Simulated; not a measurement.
# WH₆ClF: nudged elastic band (part 1 of 2)

- system: WH₆ClF
- method: RHF/def2-SVP

The run did not end well. It belongs to a series of runs on one base structure; here: band between the two ends.

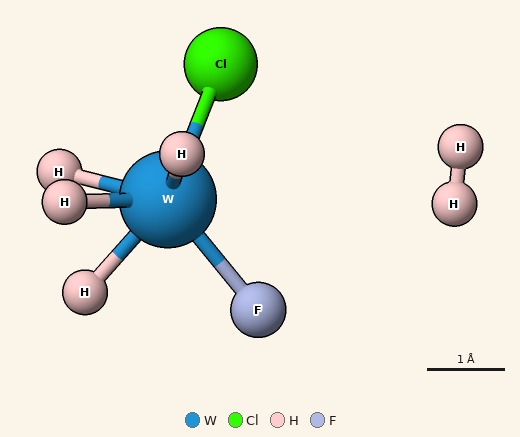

The input geometry (ball-and-stick view, seen at a tilt). Sticks mark near contacts.

**The input**
```yaml
crystal:
  periodic: [false, false, false]
  atoms:
    - { symbol: W, position_ang: [0.182634, -0.312047, 0.061047] }
    - { symbol: Cl, position_ang: [1.496724, -0.878101, 1.875708] }
    - { symbol: H, position_ang: [0.424319, -1.921628, -0.232928] }
    - { symbol: H, position_ang: [1.137337, 0.775525, -0.79084] }
    - { symbol: F, position_ang: [-1.330298, 0.635575, 0.622046] }
    - { symbol: H, position_ang: [-0.987565, -1.153983, -0.737753] }
    - { symbol: H, position_ang: [0.486462, -0.676934, -1.529697] }
    - { symbol: H, position_ang: [0.091477, 3.042323, 1.914328] }
    - { symbol: H, position_ang: [0.810409, 3.032669, 2.117292] }
basis:
  gaussian: { orbitals: def2-SVP }
hamiltonian:
  xc: hf
neb:
  order_check: false
  images: 9
  f_tol: 0.05
  max_iterations: 60
  final_atoms:
    - { symbol: W, position_ang: [-0.06699131, -0.17053938, -0.29371886] }
    - { symbol: Cl, position_ang: [0.06788072, 2.03075164, 3.13452607] }
    - { symbol: H, position_ang: [0.0363966, -1.68902316, -0.9878133] }
    - { symbol: H, position_ang: [0.61935521, 1.15736751, -1.04822836] }
    - { symbol: F, position_ang: [-1.69968374, 0.15965868, 0.47152225] }
    - { symbol: H, position_ang: [0.8771647, -1.26975728, 0.54549802] }
    - { symbol: H, position_ang: [-0.12160491, -0.20063337, -1.96530654] }
    - { symbol: H, position_ang: [1.2692591, 0.4772162, 0.47679922] }
    - { symbol: H, position_ang: [1.32972262, 2.04835816, 2.9659245] }
  initial_path:
    images:
      - { positions_ang: [[0.182634, -0.312047, 0.061047], [1.496724, -0.878101, 1.875708], [0.424319, -1.921628, -0.232928], [1.137337, 0.775525, -0.79084], [-1.330298, 0.635575, 0.622046], [-0.987565, -1.153983, -0.737753], [0.486462, -0.676934, -1.529697], [0.091477, 3.042323, 1.914328], [0.810409, 3.032669, 2.117292]] }
      - { positions_ang: [[0.13639479, -0.24569771, 0.05350266], [1.21184872, -0.67674862, 2.05226375], [0.67082217, -1.57604629, -0.19505458], [0.94223363, 0.96542727, -0.64345416], [-1.44080944, 0.55830978, 0.51669017], [-0.84184084, -1.26031389, -0.57009012], [0.3642773, -0.55128713, -1.56248508], [0.36616685, 2.6841433, 1.64055816], [0.90240582, 2.64561229, 2.0072722]] }
      - { positions_ang: [[0.09015559, -0.17934841, 0.04595832], [0.92697344, -0.47539625, 2.22881951], [0.91732535, -1.23046458, -0.15718115], [0.74713026, 1.15532955, -0.49606832], [-1.55132089, 0.48104455, 0.41133433], [-0.69611668, -1.36664477, -0.40242725], [0.24209259, -0.42564027, -1.59527315], [0.64085671, 2.3259636, 1.36678832], [0.99440263, 2.25855557, 1.89725239]] }
      - { positions_ang: [[0.04391638, -0.11299912, 0.03841398], [0.64209817, -0.27404387, 2.40537526], [1.16382852, -0.88488286, -0.11930773], [0.55202689, 1.34523182, -0.34868247], [-1.66183233, 0.40377933, 0.3059785], [-0.55039253, -1.47297566, -0.23476437], [0.11990789, -0.2999934, -1.62806123], [0.91554656, 1.9677839, 1.09301848], [1.08639945, 1.87149886, 1.78723259]] }
      - { positions_ang: [[-0.00232283, -0.04664982, 0.03086964], [0.35722289, -0.07269149, 2.58193101], [1.4103317, -0.53930115, -0.08143431], [0.35692352, 1.53513409, -0.20129663], [-1.77234377, 0.3265141, 0.20062266], [-0.40466837, -1.57930654, -0.0671015], [-0.00227681, -0.17434653, -1.6608493], [1.19023641, 1.60960419, 0.81924864], [1.17839627, 1.48444215, 1.67721279]] }
      - { positions_ang: [[-0.04856203, 0.01969947, 0.02332529], [0.07234761, 0.12866089, 2.75848677], [1.65683487, -0.19371944, -0.04356089], [0.16182014, 1.72503637, -0.05391079], [-1.88285522, 0.24924888, 0.09526683], [-0.25894421, -1.68563743, 0.10056138], [-0.12446152, -0.04869967, -1.69363738], [1.46492627, 1.25142449, 0.54547881], [1.27039309, 1.09738544, 1.56719298]] }
      - { positions_ang: [[-0.05224789, -0.0183483, -0.04008354], [0.07145423, 0.50907904, 2.83369463], [1.33274722, -0.49278018, -0.23241137], [0.25332716, 1.6115026, -0.2527743], [-1.84622092, 0.23133084, 0.17051791], [-0.03172243, -1.6024614, 0.18954871], [-0.1238902, -0.07908641, -1.74797121], [1.42579284, 1.09658283, 0.53174289], [1.28225899, 1.28757998, 1.84693929]] }
      - { positions_ang: [[-0.05593374, -0.05639607, -0.10349237], [0.07056086, 0.88949719, 2.90890249], [1.00865956, -0.79184093, -0.42126185], [0.34483417, 1.49796882, -0.45163782], [-1.80958663, 0.2134128, 0.245769], [0.19549935, -1.51928537, 0.27853604], [-0.12331887, -0.10947315, -1.80230505], [1.3866594, 0.94174118, 0.51800697], [1.2941249, 1.47777453, 2.12668559]] }
      - { positions_ang: [[-0.0596196, -0.09444384, -0.1669012], [0.06966748, 1.26991534, 2.98411035], [0.68457191, -1.09090167, -0.61011233], [0.43634118, 1.38443505, -0.65050133], [-1.77295233, 0.19549476, 0.32102008], [0.42272114, -1.43610934, 0.36752336], [-0.12274755, -0.13985989, -1.85663888], [1.34752597, 0.78689952, 0.50427106], [1.30599081, 1.66796907, 2.40643189]] }
      - { positions_ang: [[-0.06330545, -0.13249161, -0.23031003], [0.0687741, 1.65033349, 3.05931821], [0.36048425, -1.38996242, -0.79896282], [0.52784819, 1.27090128, -0.84936485], [-1.73631803, 0.17757672, 0.39627117], [0.64994292, -1.35293331, 0.45651069], [-0.12217623, -0.17024663, -1.91097271], [1.30839254, 0.63205786, 0.49053514], [1.31785672, 1.85816361, 2.6861782]] }
      - { positions_ang: [[-0.06699131, -0.17053938, -0.29371886], [0.06788072, 2.03075164, 3.13452607], [0.0363966, -1.68902316, -0.9878133], [0.61935521, 1.15736751, -1.04822836], [-1.69968374, 0.15965868, 0.47152225], [0.8771647, -1.26975728, 0.54549802], [-0.12160491, -0.20063337, -1.96530654], [1.2692591, 0.4772162, 0.47679922], [1.32972262, 2.04835816, 2.9659245]] }
```

Run on 1 thread of Arm Neoverse V1, 24 GiB of memory available, shared host.

Launched with:
```bash
dft run input.yaml --threads 1 --pin off --max-ram 2048MiB --backend cpu --events-out ev --progress --plain --runs-dir out
```

**The program's output**
```
Engine: dft, aarch64-unknown-linux-gnu
Functional definition: HF
  exchange = exact_x
  correlation = 0
991 factors; integrals over basis functions are off by at most 3.7e-4 eV
mean field evaluation 1: about -17099.6349 eV, gradient 3.8e1 eV
mean field evaluation 2: about -17099.8066 eV, gradient 3.8e1 eV
mean field evaluation 4: about -17103.0096 eV, gradient 2.7e0 eV
mean field evaluation 8: about -17103.0580 eV, gradient 3.3e-1 eV
mean field -17103.05941928 eV, -628.5258407886 hartree, gradient 3.1e-5 eV, S^2 0.000000; 0 other end points of the search recorded, 0 dependent functions left out
the calculation of the forces begins
reference -17103.05941928 eV, -628.5258407886 hartree; 23, 23 occupied and 71, 71 virtual orbitals, 991 factors
995 factors; integrals over basis functions are off by at most 8.1e-4 eV
mean field evaluation 16: about -17100.5980 eV, gradient 3.0e1 eV
mean field -17102.62017473 eV, -628.5096988489 hartree, gradient 6.6e-5 eV, S^2 0.000000; 0 other end points of the search recorded, 0 dependent functions left out
[... from here on the field's lines of each further geometry are left out, up to the last ...]
NEB iter   1: max|band force component| = 1.546e1 eV/Å  barrier→ = 7.4183 eV  barrier← = 6.9790 eV  Δτ_max = 0.2000 Å  (724 SCF iters)
NEB iter   2: max|band force component| = 7.676e0 eV/Å  barrier→ = 4.0487 eV  barrier← = 3.6095 eV  Δτ_max = 0.2000 Å  (461 SCF iters)
NEB iter   3: max|band force component| = 3.620e0 eV/Å  barrier→ = 3.0102 eV  barrier← = 2.5710 eV  Δτ_max = 0.2000 Å  (434 SCF iters)
NEB iter   4: max|band force component| = 1.940e0 eV/Å  barrier→ = 2.6950 eV  barrier← = 2.2558 eV  Δτ_max = 0.1987 Å  (404 SCF iters)
NEB iter   5: max|band force component| = 1.710e0 eV/Å  barrier→ = 2.2630 eV  barrier← = 1.8238 eV  Δτ_max = 0.2000 Å  (415 SCF iters)
NEB iter   6: max|band force component| = 8.449e-1 eV/Å  barrier→ = 1.9528 eV  barrier← = 1.5136 eV  Δτ_max = 0.2000 Å  (417 SCF iters)
NEB iter   7: max|band force component| = 1.759e0 eV/Å  barrier→ = 2.0270 eV  barrier← = 1.5878 eV  Δτ_max = 0.1019 Å  (423 SCF iters)
NEB iter   8: max|band force component| = 1.692e0 eV/Å  barrier→ = 1.9500 eV  barrier← = 1.5107 eV  Δτ_max = 0.1030 Å  (416 SCF iters)
NEB iter   9: max|band force component| = 6.131e-1 eV/Å  barrier→ = 1.8015 eV  barrier← = 1.3623 eV  Δτ_max = 0.2000 Å  (409 SCF iters)
NEB iter  10: max|band force component| = 9.343e-1 eV/Å  barrier→ = 1.9062 eV  barrier← = 1.4670 eV  Δτ_max = 0.1027 Å  (411 SCF iters)
NEB iter  11: max|band force component| = 9.503e-1 eV/Å  barrier→ = 1.9540 eV  barrier← = 1.5147 eV  Δτ_max = 0.1023 Å  (406 SCF iters)
NEB iter  12: max|band force component| = 1.062e0 eV/Å  barrier→ = 1.8799 eV  barrier← = 1.4407 eV  Δτ_max = 0.0502 Å  (404 SCF iters)
NEB iter  13: max|band force component| = 7.263e-1 eV/Å  barrier→ = 1.8149 eV  barrier← = 1.3756 eV  Δτ_max = 0.0504 Å  (397 SCF iters)
NEB iter  14: max|band force component| = 7.054e-1 eV/Å  barrier→ = 1.7370 eV  barrier← = 1.2978 eV  Δτ_max = 0.1012 Å  (394 SCF iters)
NEB iter  15: max|band force component| = 7.347e-1 eV/Å  barrier→ = 1.6660 eV  barrier← = 1.2267 eV  Δτ_max = 0.1027 Å  (391 SCF iters)
NEB iter  16: max|band force component| = 9.089e-1 eV/Å  barrier→ = 1.7848 eV  barrier← = 1.3455 eV  Δτ_max = 0.0506 Å  (391 SCF iters)
NEB iter  17: max|band force component| = 7.969e-1 eV/Å  barrier→ = 1.8110 eV  barrier← = 1.3717 eV  Δτ_max = 0.0506 Å  (385 SCF iters)
NEB iter  18: max|band force component| = 5.390e-1 eV/Å  barrier→ = 1.7881 eV  barrier← = 1.3488 eV  Δτ_max = 0.1005 Å  (396 SCF iters)
NEB iter  19: max|band force component| = 5.056e-1 eV/Å  barrier→ = 1.7034 eV  barrier← = 1.2642 eV  Δτ_max = 0.0506 Å  (401 SCF iters)
NEB iter  20: max|band force component| = 6.627e-1 eV/Å  barrier→ = 1.6083 eV  barrier← = 1.1691 eV  Δτ_max = 0.0250 Å  (384 SCF iters)
NEB iter  21: max|band force component| = 6.583e-1 eV/Å  barrier→ = 1.5503 eV  barrier← = 1.1111 eV  Δτ_max = 0.0250 Å  (400 SCF iters)
NEB iter  22: max|band force component| = 6.372e-1 eV/Å  barrier→ = 1.4853 eV  barrier← = 1.0461 eV  Δτ_max = 0.0501 Å  (405 SCF iters)
NEB iter  23: max|band force component| = 6.139e-1 eV/Å  barrier→ = 1.3639 eV  barrier← = 0.9247 eV  Δτ_max = 0.1002 Å  (408 SCF iters)
NEB iter  24: max|band force component| = 5.021e-1 eV/Å  barrier→ = 1.3357 eV  barrier← = 0.8964 eV  Δτ_max = 0.1000 Å  (409 SCF iters)
NEB iter  25: max|band force component| = 4.099e-1 eV/Å  barrier→ = 1.3321 eV  barrier← = 0.8929 eV  CI = image 8  Δτ_max = 0.1000 Å  (411 SCF iters)
NEB iter  26: max|band force component| = 2.917e-1 eV/Å  barrier→ = 1.3325 eV  barrier← = 0.8932 eV  CI = image 8  Δτ_max = 0.1023 Å  (413 SCF iters)
NEB iter  27: max|band force component| = 2.176e-1 eV/Å  barrier→ = 1.3331 eV  barrier← = 0.8939 eV  CI = image 8  Δτ_max = 0.0989 Å  (415 SCF iters)
NEB iter  28: max|band force component| = 3.990e-1 eV/Å  barrier→ = 1.3223 eV  barrier← = 0.8831 eV  CI = image 8  Δτ_max = 0.0506 Å  (406 SCF iters)
NEB iter  29: max|band force component| = 2.761e-1 eV/Å  barrier→ = 1.3327 eV  barrier← = 0.8935 eV  CI = image 8  Δτ_max = 0.0506 Å  (408 SCF iters)
NEB iter  30: max|band force component| = 3.199e-1 eV/Å  barrier→ = 1.3343 eV  barrier← = 0.8950 eV  CI = image 8  Δτ_max = 0.0504 Å  (413 SCF iters)
NEB iter  31: max|band force component| = 3.201e-1 eV/Å  barrier→ = 1.3361 eV  barrier← = 0.8968 eV  CI = image 8  Δτ_max = 0.0500 Å  (387 SCF iters)
NEB iter  32: max|band force component| = 2.011e-1 eV/Å  barrier→ = 1.3291 eV  barrier← = 0.8899 eV  CI = image 8  Δτ_max = 0.0502 Å  (400 SCF iters)
NEB iter  33: max|band force component| = 1.926e-1 eV/Å  barrier→ = 1.3330 eV  barrier← = 0.8937 eV  CI = image 8  Δτ_max = 0.0505 Å  (369 SCF iters)
NEB iter  34: max|band force component| = 2.503e-1 eV/Å  barrier→ = 1.3365 eV  barrier← = 0.8973 eV  CI = image 8  Δτ_max = 0.0508 Å  (388 SCF iters)
NEB iter  35: max|band force component| = 3.278e-1 eV/Å  barrier→ = 1.3314 eV  barrier← = 0.8921 eV  CI = image 8  Δτ_max = 0.0998 Å  (401 SCF iters)
NEB iter  36: max|band force component| = 7.100e-1 eV/Å  barrier→ = 1.4146 eV  barrier← = 0.9754 eV  CI = image 5  Δτ_max = 0.1005 Å  (411 SCF iters)
NEB iter  37: max|band force component| = 7.203e-1 eV/Å  barrier→ = 1.4667 eV  barrier← = 1.0275 eV  CI = image 5  Δτ_max = 0.2000 Å  (398 SCF iters)
NEB iter  38: max|band force component| = 8.949e-1 eV/Å  barrier→ = 1.6239 eV  barrier← = 1.1846 eV  CI = image 5  Δτ_max = 0.2000 Å  (400 SCF iters)
NEB iter  39: max|band force component| = 1.203e0 eV/Å  barrier→ = 1.6945 eV  barrier← = 1.2553 eV  CI = image 5  Δτ_max = 0.1008 Å  (401 SCF iters)
NEB iter  40: max|band force component| = 8.106e-1 eV/Å  barrier→ = 1.5873 eV  barrier← = 1.1480 eV  CI = image 5  Δτ_max = 0.1007 Å  (384 SCF iters)
NEB iter  41: max|band force component| = 4.794e-1 eV/Å  barrier→ = 1.5197 eV  barrier← = 1.0805 eV  CI = image 5  Δτ_max = 0.1004 Å  (395 SCF iters)
NEB iter  42: max|band force component| = 2.509e-1 eV/Å  barrier→ = 1.4990 eV  barrier← = 1.0598 eV  CI = image 5  Δτ_max = 0.2000 Å  (383 SCF iters)
NEB iter  43: max|band force component| = 1.023e0 eV/Å  barrier→ = 1.5563 eV  barrier← = 1.1170 eV  CI = image 8  Δτ_max = 0.2000 Å  (369 SCF iters)
NEB iter  44: max|band force component| = 9.538e-1 eV/Å  barrier→ = 1.4255 eV  barrier← = 0.9862 eV  CI = image 8  Δτ_max = 0.2000 Å  (405 SCF iters)
NEB iter  45: max|band force component| = 5.819e0 eV/Å  barrier→ = 1.4260 eV  barrier← = 0.9868 eV  CI = image 5  Δτ_max = 0.1002 Å  (395 SCF iters)
NEB iter  46: max|band force component| = 4.251e0 eV/Å  barrier→ = 1.4186 eV  barrier← = 0.9794 eV  CI = image 5  Δτ_max = 0.2000 Å  (393 SCF iters)
NEB iter  47: max|band force component| = 3.164e0 eV/Å  barrier→ = 1.4539 eV  barrier← = 1.0147 eV  CI = image 8  Δτ_max = 0.1987 Å  (377 SCF iters)
NEB iter  48: max|band force component| = 3.738e-1 eV/Å  barrier→ = 1.3487 eV  barrier← = 0.9095 eV  CI = image 8  Δτ_max = 0.2000 Å  (403 SCF iters)
NEB iter  49: max|band force component| = 1.066e1 eV/Å  barrier→ = 1.9559 eV  barrier← = 1.5167 eV  CI = image 5  Δτ_max = 0.1013 Å  (404 SCF iters)
NEB iter  50: max|band force component| = 8.131e0 eV/Å  barrier→ = 1.6839 eV  barrier← = 1.2447 eV  CI = image 5  Δτ_max = 0.1992 Å  (373 SCF iters)
NEB iter  51: max|band force component| = 5.909e0 eV/Å  barrier→ = 1.5284 eV  barrier← = 1.0892 eV  CI = image 5  Δτ_max = 0.1993 Å  (382 SCF iters)
NEB iter  52: max|band force component| = 4.528e0 eV/Å  barrier→ = 1.4845 eV  barrier← = 1.0453 eV  CI = image 5  Δτ_max = 0.1920 Å  (359 SCF iters)
NEB iter  53: max|band force component| = 4.376e0 eV/Å  barrier→ = 1.5136 eV  barrier← = 1.0744 eV  CI = image 5  Δτ_max = 0.2000 Å  (402 SCF iters)
NEB iter  54: max|band force component| = 4.166e0 eV/Å  barrier→ = 1.4815 eV  barrier← = 1.0422 eV  CI = image 5  Δτ_max = 0.2000 Å  (398 SCF iters)
NEB iter  55: max|band force component| = 3.441e0 eV/Å  barrier→ = 1.4329 eV  barrier← = 0.9937 eV  CI = image 8  Δτ_max = 0.1990 Å  (397 SCF iters)
NEB iter  56: max|band force component| = 1.302e0 eV/Å  barrier→ = 1.4377 eV  barrier← = 0.9985 eV  CI = image 8  Δτ_max = 0.2000 Å  (409 SCF iters)
NEB iter  57: max|band force component| = 9.450e-1 eV/Å  barrier→ = 1.6366 eV  barrier← = 1.1974 eV  CI = image 8  Δτ_max = 0.2000 Å  (406 SCF iters)
NEB iter  58: max|band force component| = 9.634e-1 eV/Å  barrier→ = 1.5738 eV  barrier← = 1.1346 eV  CI = image 8  Δτ_max = 0.1020 Å  (408 SCF iters)
NEB iter  59: max|band force component| = 8.763e-1 eV/Å  barrier→ = 1.5893 eV  barrier← = 1.1501 eV  CI = image 8  Δτ_max = 0.1022 Å  (402 SCF iters)
the calculation of the forces begins
reference -17101.44652025 eV, -628.4665678422 hartree; 23, 23 occupied and 71, 71 virtual orbitals, 994 factors
these checks for a lower state are left out or cut short: starts, cluster_reference, orbital_swaps, neighbouring_geometries, increment
995 factors; integrals over basis functions are off by at most 8.4e-4 eV
mean field -17102.40984898 eV, -628.5019695202 hartree, gradient 2.2e-5 eV, S^2 0.000000; 0 other end points of the search recorded, 0 dependent functions left out
the calculation of the forces begins
reference -17102.40984898 eV, -628.5019695202 hartree; 23, 23 occupied and 71, 71 virtual orbitals, 995 factors
NEB iter  60: max|band force component| = 7.054e-1 eV/Å  barrier→ = 1.6129 eV  barrier← = 1.1737 eV  CI = image 8  Δτ_max = 0.1013 Å  (403 SCF iters)
```

Run time: the run behind this (9 atoms in its input) lasted 17 min of wall time on one thread of Arm Neoverse V1. The machine was shared with other jobs. The program was a development build.
